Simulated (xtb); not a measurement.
# SnCNOF2 (SMILES O=C=[N][Sn]([F])[F]) at GFN1-xTB

Aim: a structure relaxation of SnCNOF2. 

The results are computed with xtb 6.7.1.

2 further runs of the same task are left out: 2 set aside as unsound or not needed.

### 1 The molecule

SnCNOF2: 6 atoms, total charge 0, spin state doublet. SMILES: `O=C=[N][Sn]([F])[F]`. All atoms were displaced at random from a relaxed shape. The run starts from this shape.

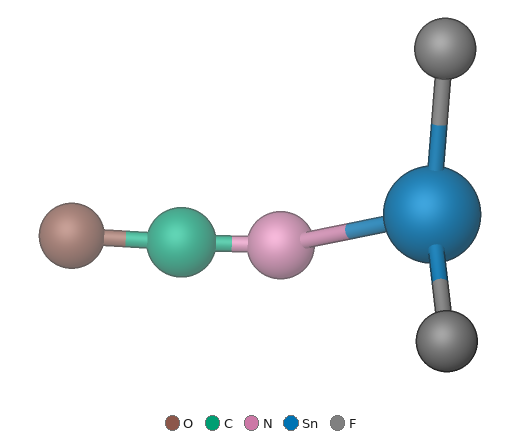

The structure, seen from a chosen angle (oxygen brown, carbon teal, nitrogen pink, tin blue, fluorine grey).

### 2 A structure relaxation at GFN1-xTB

File detailed.inp:

```
$opt
   hessian=lindh-d2
$end
```

File geom.xyz:

```xyz
6

O     -2.49342000     0.49421000    -1.65111000
C     -1.68556000    -0.18479000    -0.89764000
N     -0.93146000    -0.80052000    -0.24282000
Sn     1.16988000    -0.40666000     0.80064000
F      2.69822000    -0.11422000    -0.54462000
F      1.02751000     0.82216000     2.42961000
```

On the command line:

```sh
$ xtb geom.xyz -I detailed.inp -u 1 --gfn 1 --opt normal | tee xtb.out
```

The program printed:

```text
* xtb version 6.7.1
[...]
          :  # basis functions                  30          :
[...]
          :  # electrons                        33          :
[...]
          :  Hamiltonian                  GFN1-xTB          :
[...]
          :  net charge                          0          :
          :  unpaired electrons                  1          :
[...]
   *** convergence criteria satisfied after 15 iterations ***
[...]
   *** GEOMETRY OPTIMIZATION CONVERGED AFTER 18 ITERATIONS ***
[...]
   *** convergence criteria satisfied after 3 iterations ***
[...]
         ::                     SUMMARY                     ::
         :::::::::::::::::::::::::::::::::::::::::::::::::::::
         :: total energy             -22.801878971603 Eh    ::
         :: gradient norm              0.000776350876 Eh/a0 ::
         :: HOMO-LUMO gap              6.290715545533 eV    ::
         ::.................................................::
         :: SCC energy               -22.927004039461 Eh    ::
         :: -> electrostatic           0.096508924695 Eh    ::
         :: repulsion energy           0.127003953606 Eh    ::
         :: dispersion energy         -0.001878885748 Eh    ::
         :: halogen bond corr.         0.000000000000 Eh    ::
         :: add. restraining           0.000000000000 Eh    ::
         :: total charge               0.000000000160 e     ::
         :::::::::::::::::::::::::::::::::::::::::::::::::::::
[...]
        17        1.0004           -0.4844755             -13.1832 (HOMO)
        18                         -0.2532960              -6.8925 (LUMO)
[...]
     #   Z sym  total        # sym  WBO       # sym  WBO       # sym  WBO
 ---------------------------------------------------------------------------
     1   8 O    2.256 --     2 C    1.875     3 N    0.265
     2   6 C    3.887 --     3 N    1.942     1 O    1.875
     3   7 N    2.987 --     2 C    1.942     4 Sn   0.485     1 O    0.265
                             5 F    0.148     6 F    0.147
     4  50 Sn   2.184 --     6 F    0.815     5 F    0.814     3 N    0.485
     5   9 F    1.108 --     4 Sn   0.814     3 N    0.148
     6   9 F    1.109 --     4 Sn   0.815     3 N    0.147
 ---------------------------------------------------------------------------
[...]
          | TOTAL ENERGY              -22.801878971603 Eh   |
          | GRADIENT NORM               0.000776350876 Eh/α |
          | HOMO-LUMO GAP               6.290715545533 eV   |
           -------------------------------------------------
[...]
```

Standard error:

```text
normal termination of xtb
```

It also wrote xtbopt.xyz:

```text
6
 energy: -22.801878971603 gnorm: 0.000776350876 xtb: 6.7.1
O           -1.91375694567572        0.53203645369753       -1.36372874389836
C           -1.31597824946874       -0.22463858504044       -0.72212023675949
N           -0.80041690641486       -1.10109485559218       -0.08147625534348
Sn           1.11237310237381       -0.56184927248166        0.83803982890584
F            2.12256553339438        0.15974264435975       -0.71825835555917
F            0.58038346578994        1.00598361506422        1.94160376266784
```

Wall time 0.33 s (1 thread of Intel Xeon at 2.50GHz (Skylake/Cascade Lake), shared host).

Steps, from the record of the run:

```csv
step,energy from the first frame kept (eV)
0,0.0000
1,-0.6678
2,0.0427
3,-0.6175
4,-0.5134
5,-0.7844
6,-0.7958
7,-0.8099
8,-0.8145
9,-0.8324
10,-0.8473
11,-0.8564
12,-0.8610
13,-0.8621
14,-0.8625
15,-0.8624
16,-0.8626
17,-0.8626
```

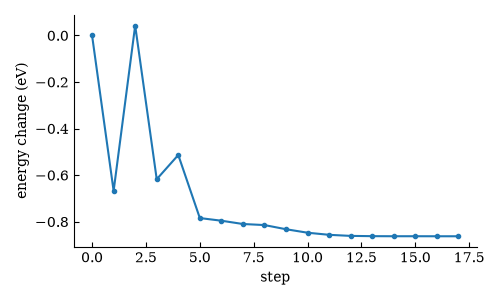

Energy along the run.

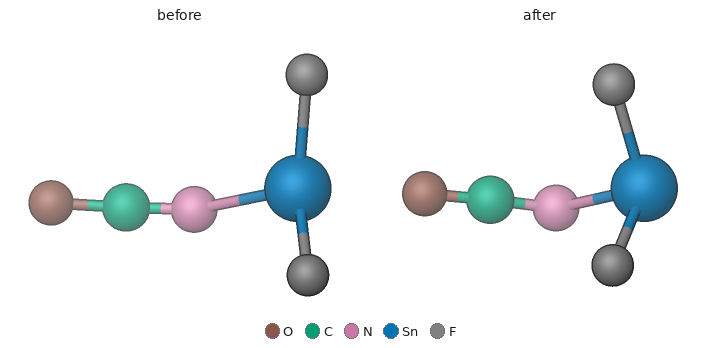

Before and after, at one scale.

After the run. Bond lengths: O1–C2 1.158 Å, C2–N3 1.202 Å, N3–Sn4 2.190 Å, Sn4–F5 1.991 Å, Sn4–F6 1.990 Å. Angles: O1–C2–N3 173.3°, C2–N3–Sn4 114.8°, N3–Sn4–F5 101.8°, N3–Sn4–F6 101.2°, F5–Sn4–F6 106.5°.

### 3 Results

At GFN1-xTB:

| quantity | value |
| --- | --- |
| total energy at the end | -22.80188 Eh |
| dipole moment | 5.09 D |
| HOMO energy (partly filled) | -13.18 eV |
| LUMO energy | -6.89 eV |
| dispersion energy | -4.93 kJ/mol |

**Reading.** At the final geometry: Bond lengths: O1–C2 1.158 Å, C2–N3 1.202 Å, N3–Sn4 2.190 Å, Sn4–F5 1.991 Å, Sn4–F6 1.990 Å. Angles: O1–C2–N3 173.3°, C2–N3–Sn4 114.8°, N3–Sn4–F5 101.8°, N3–Sn4–F6 101.2°, F5–Sn4–F6 106.5°. The optimisation took 18 steps and changed the energy by -0.863 eV.
